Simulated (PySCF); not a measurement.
# C6MoO6: NMR shieldings

Aim: compute the NMR shieldings of C6MoO6 (`[O+]#[C-]->[Mo](<-[C-]#[O+])(<-[C-]#[O+])(<-[C-]#[O+])(<-[C-]#[O+])<-[C-]#[O+]`).

Computed with PySCF 2.14.0 and routines of our own; the level stands in each step. Atoms count from 0.

## Step 1: The system as given

13 atoms, charge 0, multiplicity 1; geometry from: GFN2-xTB.

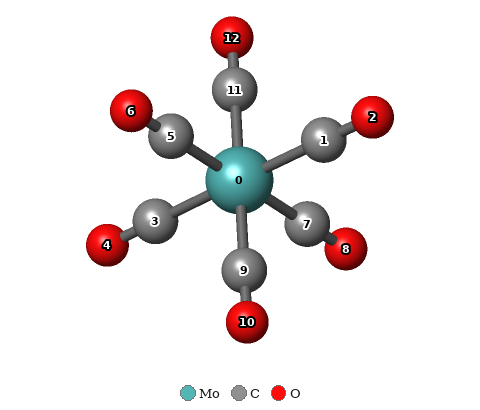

The starting geometry (molybdenum teal, carbon grey, oxygen red); sticks join atoms by distance alone.

## Step 2: NMR shieldings: PBE/pcJ-1 Mo:dyall-v2z, spin-free

The job: settings as JSON, then the geometry in Å.

```
{"job": {"xc": "PBE", "basis": {"default": "pcJ-1", "Mo": "dyall-v2z"}, "rel": "sf", "two": true, "kind": "hnmr"}, "charge": 0, "multiplicity": 1}
Mo     0.002050     0.000580     0.001690
C     -0.014440     0.001170     1.981540
O     -0.032960     0.005610     3.115970
C      0.007730     0.010200    -1.977840
O      0.006910     0.022800    -3.112380
C      1.982020     0.002600     0.002770
O      3.116550    -0.003120    -0.007040
C     -1.977400    -0.013850    -0.011630
O     -3.111830    -0.027860    -0.024410
C     -0.006000     1.980270     0.007500
O     -0.011500     3.114850     0.013290
C      0.014290    -1.979360     0.002690
O      0.024590    -3.113880     0.007830
```

Method: PBE/pcJ-1 Mo:dyall-v2z GIAO NMR shielding, X2C without spin-orbit coupling but with the spin-dependent field terms, Gaussian nuclei, gas phase.

Started as:

```console
OMP_NUM_THREADS=1 python heavy_run.py task.json out
```

One launch serves the whole session: the jobs run in the order shown.

Log:

```text
spin-free SCF
coarse grid: 70336 points
cycle   1  E = -4726.0146951780  dE =  3.317e+00  |g| = 3.118e+00  |ddm| = 4.544e+00
cycle   2  E = -4683.1910463469  dE =  4.282e+01  |g| = 1.488e+01  |ddm| = 1.660e+01
cycle   3  E = -4725.1398575729  dE = -4.195e+01  |g| = 4.161e+00  |ddm| = 1.448e+01
cycle   4  E = -4727.1591537808  dE = -2.019e+00  |g| = 2.182e+00  |ddm| = 2.575e+00
cycle   5  E = -4727.7439584446  dE = -5.848e-01  |g| = 1.231e+00  |ddm| = 1.114e+00
cycle   6  E = -4727.9912682817  dE = -2.473e-01  |g| = 1.973e-01  |ddm| = 7.807e-01
cycle   7  E = -4727.9932119460  dE = -1.944e-03  |g| = 1.420e-01  |ddm| = 1.168e-01
cycle   8  E = -4727.9962234229  dE = -3.011e-03  |g| = 6.769e-02  |ddm| = 8.108e-02
cycle   9  E = -4727.9971077186  dE = -8.843e-04  |g| = 9.536e-03  |ddm| = 5.318e-02
cycle  10  E = -4727.9971104589  dE = -2.740e-06  |g| = 7.420e-03  |ddm| = 8.125e-03
cycle  11  E = -4727.9971238979  dE = -1.344e-05  |g| = 1.871e-03  |ddm| = 5.485e-03
cycle  12  E = -4727.9971246015  dE = -7.035e-07  |g| = 2.093e-04  |ddm| = 1.659e-03
final grid: 148904 points
cycle  13  E = -4727.9970521077  dE = -2.519e-06  |g| = 3.679e-03  |ddm| = 5.226e-03
cycle  14  E = -4727.9970518103  dE =  2.974e-07  |g| = 1.371e-03  |ddm| = 1.148e-03
cycle  15  E = -4727.9970502657  dE =  1.545e-06  |g| = 3.248e-03  |ddm| = 3.039e-03
cycle  16  E = -4727.9970521146  dE = -1.849e-06  |g| = 5.075e-04  |ddm| = 2.314e-03
cycle  17  E = -4727.9970521603  dE = -4.573e-08  |g| = 1.224e-04  |ddm| = 3.781e-04
cycle  18  E = -4727.9970521629  dE = -2.572e-09  |g| = 2.519e-05  |ddm| = 8.013e-05
converged SCF energy = -4727.9970521629
two-component SCF
cycle   1  E = -4727.9970521625  dE = -4.728e+03  |FDS-SDF| = 2.519e-05
cycle   2  E = -4727.9970521610  dE =  1.515e-09  |FDS-SDF| = 8.030e-05
converged, E = -4727.9970521610

Field gradients (au) and densities at the nuclei (bohr^-3)
atom        Vxx        Vyy        Vzz        centre      nuclear mean
  0 Mo    -0.0009    -0.0053     0.0062      89454.741      88032.927
  1 C      0.3341     0.3345    -0.6686        126.959        126.957
  2 O      0.1471     0.1477    -0.2948        312.097        312.087
  3 C      0.3339     0.3344    -0.6683        126.959        126.956
  4 O      0.1469     0.1475    -0.2943        312.097        312.087
  5 C      0.3341     0.3345    -0.6686        126.959        126.957
  6 O      0.1471     0.1477    -0.2949        312.097        312.087
  7 C      0.3339     0.3344    -0.6683        126.959        126.956
  8 O      0.1469     0.1475    -0.2944        312.097        312.086
  9 C      0.3339     0.3346    -0.6685        126.959        126.956
 10 O      0.1467     0.1478    -0.2945        312.097        312.087
 11 C      0.3339     0.3346    -0.6685        126.959        126.956
 12 O      0.1468     0.1479    -0.2947        312.097        312.087
without picture change
  0 Mo                           0.0065                    173543.181

Core orbital energies (eV)
atom   shell        mean    spread
  0 Mo 1s       -19793.029   0.000
  0 Mo 2s        -2796.316   0.000
  0 Mo 3s         -476.501   0.000
  0 Mo 4s          -65.080   0.000
  0 Mo 5s          -19.587   0.000
  0 Mo 2p1/2     -2500.489   0.000
  0 Mo 2p3/2     -2500.489   0.000
  0 Mo 3p1/2      -379.469   0.000
  0 Mo 3p3/2      -379.469   0.000
  0 Mo 4p1/2       -39.516   0.000
  0 Mo 4p3/2       -39.514   0.002
  0 Mo 3d3/2      -221.377   0.000
  0 Mo 3d5/2      -221.348   0.042

vertical triplet (scalar unrestricted SCF): 3.783 eV

Shielding tensors (ppm)
atom      isotropic    diamagn.    paramagn.     s11        s22        s33       span
  0 Mo     2191.46     3785.80    -1594.34    2190.60    2191.70    2192.09       1.49
  1 C       -18.89      255.43     -274.32    -164.63    -164.57     272.52     437.15
  2 O       -69.16      400.65     -469.81    -284.13    -284.07     360.71     644.84
  3 C       -18.84      255.46     -274.30    -164.61    -164.55     272.63     437.24
  4 O       -68.93      400.66     -469.59    -284.02    -283.96     361.18     645.20
  5 C       -18.90      255.43     -274.33    -164.63    -164.57     272.51     437.13
  6 O       -69.20      400.65     -469.84    -284.16    -284.08     360.65     644.81
  7 C       -18.83      255.46     -274.29    -164.59    -164.54     272.64     437.24
  8 O       -68.89      400.66     -469.55    -284.00    -283.91     361.23     645.23
  9 C       -18.88      255.45     -274.33    -164.64    -164.56     272.56     437.20
 10 O       -69.07      400.65     -469.72    -284.11    -283.97     360.86     644.96
 11 C       -18.85      255.43     -274.29    -164.63    -164.55     272.61     437.24
 12 O       -69.03      400.65     -469.68    -284.15    -284.01     361.08     645.23
```

Run time: 4.4 min. Hardware: 1 thread of Arm Neoverse V1, shared host; peak memory 2.5 GiB.

## Step 3: NMR shieldings: PBE/pcJ-1 Mo:dyall-v2z, non-relativistic

Settings changed since step 2:

```diff
@@ -1,2 +1,2 @@
-{"job": {"xc": "PBE", "basis": {"default": "pcJ-1", "Mo": "dyall-v2z"}, "rel": "sf", "two": true, "kind": "hnmr"}, "charge": 0, "multiplicity": 1}
+{"job": {"xc": "PBE", "basis": {"default": "pcJ-1", "Mo": "dyall-v2z"}, "rel": "nr", "kind": "hnmr"}, "charge": 0, "multiplicity": 1}
 Mo     0.002050     0.000580     0.001690
```

Method: PBE/pcJ-1 Mo:dyall-v2z GIAO NMR shielding, non-relativistic, Gaussian nuclei, gas phase.

Log:

```text
non-relativistic SCF
coarse grid: 70336 points
cycle   1  E = -4654.3382582769  dE = -5.811e+01  |g| = 5.947e+00  |ddm| = 4.768e+00
cycle   2  E = -4609.5937283770  dE =  4.474e+01  |g| = 1.568e+01  |ddm| = 1.712e+01
cycle   3  E = -4654.9946903086  dE = -4.540e+01  |g| = 2.821e+00  |ddm| = 1.709e+01
cycle   4  E = -4652.6937054689  dE =  2.301e+00  |g| = 4.729e+00  |ddm| = 3.938e+00
cycle   5  E = -4656.1474391349  dE = -3.454e+00  |g| = 1.674e+00  |ddm| = 1.799e+00
cycle   6  E = -4656.5387210587  dE = -3.913e-01  |g| = 7.399e-01  |ddm| = 9.810e-01
cycle   7  E = -4656.6275132021  dE = -8.879e-02  |g| = 2.162e-01  |ddm| = 3.208e-01
cycle   8  E = -4656.6362569306  dE = -8.744e-03  |g| = 5.060e-02  |ddm| = 1.587e-01
cycle   9  E = -4656.6366487773  dE = -3.918e-04  |g| = 1.868e-02  |ddm| = 3.177e-02
cycle  10  E = -4656.6367135317  dE = -6.475e-05  |g| = 2.552e-03  |ddm| = 1.353e-02
cycle  11  E = -4656.6367136425  dE = -1.107e-07  |g| = 2.273e-03  |ddm| = 3.338e-03
final grid: 148904 points
cycle  12  E = -4656.6365915948  dE =  1.341e-05  |g| = 7.848e-03  |ddm| = 9.659e-03
cycle  13  E = -4656.6364028167  dE =  1.888e-04  |g| = 3.015e-02  |ddm| = 2.669e-02
cycle  14  E = -4656.6365999047  dE = -1.971e-04  |g| = 5.735e-03  |ddm| = 2.180e-02
cycle  15  E = -4656.6366068124  dE = -6.908e-06  |g| = 2.687e-04  |ddm| = 4.224e-03
cycle  16  E = -4656.6366068158  dE = -3.416e-09  |g| = 2.427e-04  |ddm| = 2.581e-04
cycle  17  E = -4656.6366068258  dE = -9.972e-09  |g| = 5.779e-05  |ddm| = 1.509e-04
converged SCF energy = -4656.6366068258
check of the scalar solution
cycle   1  E = -4656.6366068259  dE = -4.657e+03  |FDS-SDF| = 5.779e-05
cycle   2  E = -4656.6366068205  dE =  5.362e-09  |FDS-SDF| = 1.803e-04
cycle   3  E = -4656.6366068261  dE = -5.541e-09  |FDS-SDF| = 4.601e-05
converged, E = -4656.6366068261

Field gradients (au) and densities at the nuclei (bohr^-3)
atom        Vxx        Vyy        Vzz        centre      nuclear mean
  0 Mo    -0.0008    -0.0046     0.0054      51335.192      51205.361
  1 C      0.3370     0.3375    -0.6745        126.387        126.385
  2 O      0.1527     0.1533    -0.3060        309.494        309.481
  3 C      0.3369     0.3373    -0.6742        126.387        126.384
  4 O      0.1524     0.1530    -0.3055        309.494        309.481
  5 C      0.3371     0.3375    -0.6745        126.387        126.385
  6 O      0.1527     0.1533    -0.3061        309.494        309.481
  7 C      0.3369     0.3373    -0.6742        126.387        126.384
  8 O      0.1524     0.1531    -0.3055        309.494        309.481
  9 C      0.3369     0.3375    -0.6743        126.387        126.385
 10 O      0.1523     0.1534    -0.3057        309.494        309.481
 11 C      0.3369     0.3375    -0.6744        126.387        126.385
 12 O      0.1524     0.1535    -0.3059        309.494        309.481

Core orbital energies (eV)
atom   shell        mean    spread
  0 Mo 1s       -19324.744   0.000
  0 Mo 2s        -2683.551   0.000
  0 Mo 3s         -455.271   0.000
  0 Mo 4s          -61.414   0.000
  0 Mo 2p        -2471.716   0.000
  0 Mo 3p         -373.860   0.000
  0 Mo 4p          -38.633   0.004
  0 Mo 3d         -224.747   0.045

Shielding tensors (ppm)
atom      isotropic    diamagn.    paramagn.     s11        s22        s33       span
  0 Mo     1604.64     4016.23    -2411.59    1603.77    1604.88    1605.27       1.50
  1 C       -20.87      256.62     -277.50    -167.39    -167.34     272.11     439.51
  2 O       -74.56      402.85     -477.41    -291.89    -291.83     360.04     651.93
  3 C       -20.83      256.64     -277.47    -167.38    -167.33     272.22     439.60
  4 O       -74.35      402.86     -477.20    -291.80    -291.73     360.49     652.29
  5 C       -20.88      256.62     -277.50    -167.39    -167.34     272.10     439.49
  6 O       -74.59      402.85     -477.44    -291.92    -291.83     359.98     651.90
  7 C       -20.82      256.65     -277.47    -167.36    -167.32     272.23     439.59
  8 O       -74.31      402.86     -477.17    -291.78    -291.68     360.53     652.32
  9 C       -20.87      256.64     -277.50    -167.41    -167.34     272.15     439.56
 10 O       -74.48      402.85     -477.33    -291.89    -291.73     360.18     652.07
 11 C       -20.84      256.62     -277.46    -167.39    -167.31     272.20     439.58
 12 O       -74.43      402.85     -477.29    -291.92    -291.77     360.39     652.31
```

Wall time 81 s (1 thread of Arm Neoverse V1, shared host); peak memory 2.3 GiB.

## Step 4: NMR shieldings: GIAO PBE/pcJ-1 Mo:def2-TZVP, core potentials from Rb on, else non-relativistic

Settings changed since step 3:

```diff
@@ -1,2 +1,2 @@
-{"job": {"xc": "PBE", "basis": {"default": "pcJ-1", "Mo": "dyall-v2z"}, "rel": "nr", "kind": "hnmr"}, "charge": 0, "multiplicity": 1}
+{"job": {"xc": "PBE", "basis": {"default": "pcJ-1", "Mo": "def2-TZVP"}, "rel": "ecp", "pop": false, "kind": "hnmr"}, "charge": 0, "multiplicity": 1}
 Mo     0.002050     0.000580     0.001690
```

With the program's defaults for keys left out, this is: GIAO PBE/pcJ-1 Mo:def2-TZVP NMR shielding, scalar-relativistic core potentials on the heavy atoms, no spin-orbit coupling, gas phase.

Log:

```text
coarse grid: 70336 points
cycle   1  E = -747.1095163207  dE = -4.135e+00  |g| = 1.697e+00  |ddm| = 6.452e+00
cycle   2  E = -745.0806226741  dE =  2.029e+00  |g| = 2.873e+00  |ddm| = 4.243e+00
cycle   3  E = -747.1592057927  dE = -2.079e+00  |g| = 1.703e+00  |ddm| = 3.884e+00
cycle   4  E = -747.6447681144  dE = -4.856e-01  |g| = 5.030e-01  |ddm| = 7.536e-01
cycle   5  E = -747.6767865663  dE = -3.202e-02  |g| = 3.272e-01  |ddm| = 3.453e-01
cycle   6  E = -747.6993878084  dE = -2.260e-02  |g| = 2.890e-02  |ddm| = 2.087e-01
cycle   7  E = -747.6994713856  dE = -8.358e-05  |g| = 1.698e-02  |ddm| = 2.952e-02
cycle   8  E = -747.6995402826  dE = -6.890e-05  |g| = 6.729e-03  |ddm| = 2.376e-02
cycle   9  E = -747.6995520627  dE = -1.178e-05  |g| = 1.415e-03  |ddm| = 6.842e-03
cycle  10  E = -747.6995523827  dE = -3.200e-07  |g| = 4.721e-04  |ddm| = 9.726e-04
final grid: 148904 points
cycle  11  E = -747.6993887786  dE = -1.551e-07  |g| = 1.379e-03  |ddm| = 9.262e-03
cycle  12  E = -747.6993860474  dE =  2.731e-06  |g| = 4.105e-03  |ddm| = 3.042e-03
cycle  13  E = -747.6993891233  dE = -3.076e-06  |g| = 1.903e-04  |ddm| = 2.273e-03
cycle  14  E = -747.6993891238  dE = -5.225e-10  |g| = 1.978e-04  |ddm| = 2.401e-04
cycle  15  E = -747.6993891309  dE = -7.144e-09  |g| = 4.466e-05  |ddm| = 1.196e-04
cycle  16  E = -747.6993891312  dE = -3.256e-10  |g| = 2.473e-05  |ddm| = 5.114e-05
converged SCF energy = -747.6993891312

GIAO shielding tensors (ppm)
atom      isotropic    diamagn.    paramagn.     s11        s22        s33       span
  0 Mo         nan         nan         nan        nan        nan        nan        nan
  1 C      -19.229     256.123    -275.352   -163.878   -163.817    270.009    433.887
  2 O      -70.131     403.289    -473.420   -283.155   -283.049    355.810    638.964
  3 C      -19.174     256.123    -275.297   -163.854   -163.792    270.123    433.976
  4 O      -69.850     403.304    -473.154   -282.975   -282.871    356.296    639.271
  5 C      -19.235     256.122    -275.357   -163.879   -163.820    269.995    433.874
  6 O      -70.179     403.287    -473.466   -283.188   -283.074    355.725    638.914
  7 C      -19.163     256.124    -275.286   -163.835   -163.790    270.138    433.973
  8 O      -69.825     403.306    -473.131   -282.973   -282.830    356.327    639.300
  9 C      -19.220     256.125    -275.345   -163.898   -163.815    270.054    433.951
 10 O      -70.068     403.294    -473.362   -283.162   -282.964    355.924    639.086
 11 C      -19.184     256.118    -275.303   -163.867   -163.790    270.104    433.972
 12 O      -69.977     403.298    -473.274   -283.137   -282.936    356.143    639.280
```

It took 1.7 min on 1 thread of Arm Neoverse V1, shared host; peak memory 2.1 GiB.

An atom whose core is replaced by a potential has no meaningful shielding, so its row holds no numbers.

## Step 5: Shieldings side by side

| run | Mo0 | O8 | O4 | O10 | O12 | O2 | O6 | time |
| --- | --- | --- | --- | --- | --- | --- | --- | --- |
| step 2, PBE/pcJ-1 Mo:dyall-v2z, spin-free with spin-dependent field terms | 2191.5 | -68.9 | -68.9 | -69.1 | -69.0 | -69.2 | -69.2 | 4.4 min |
| step 3, PBE/pcJ-1 Mo:dyall-v2z, non-relativistic | 1604.6 | -74.3 | -74.3 | -74.5 | -74.4 | -74.6 | -74.6 | 81 s |
| step 4, GIAO PBE/pcJ-1 Mo:def2-TZVP, core potentials from Rb on, else non-relativistic | – | -69.8 | -69.8 | -70.1 | -70.0 | -70.1 | -70.2 | 1.7 min |

## Step 6: Summary of results

| quantity | value |
| --- | --- |
| shieldings (step 2, PBE/pcJ-1 Mo:dyall-v2z, spin-free with spin-dependent field terms) | Mo0 2191.5, C1 -18.9, O2 -69.2, C3 -18.8, O4 -68.9, C5 -18.9, O6 -69.2, C7 -18.8, O8 -68.9, C9 -18.9, O10 -69.1, C11 -18.9, O12 -69.0 ppm |
| shieldings (step 3, PBE/pcJ-1 Mo:dyall-v2z, non-relativistic) | Mo0 1604.6, C1 -20.9, O2 -74.6, C3 -20.8, O4 -74.3, C5 -20.9, O6 -74.6, C7 -20.8, O8 -74.3, C9 -20.9, O10 -74.5, C11 -20.8, O12 -74.4 ppm |
| shieldings (step 4, GIAO PBE/pcJ-1 Mo:def2-TZVP, core potentials from Rb on, else non-relativistic) | C1 -19.2, O2 -70.1, C3 -19.2, O4 -69.8, C5 -19.2, O6 -70.2, C7 -19.2, O8 -69.8, C9 -19.2, O10 -70.1, C11 -19.2, O12 -70.0 ppm |

**Reading.** The steps not marked spin–orbit leave spin-orbit coupling out. Mo0 moves most between the runs, by 587 ppm; the labels say what changes from run to run. No run holds spin-orbit coupling, which is large for shieldings at and beside heavy atoms. The geometry comes from tight binding, which is rough for metal atoms, and these values hang on it.
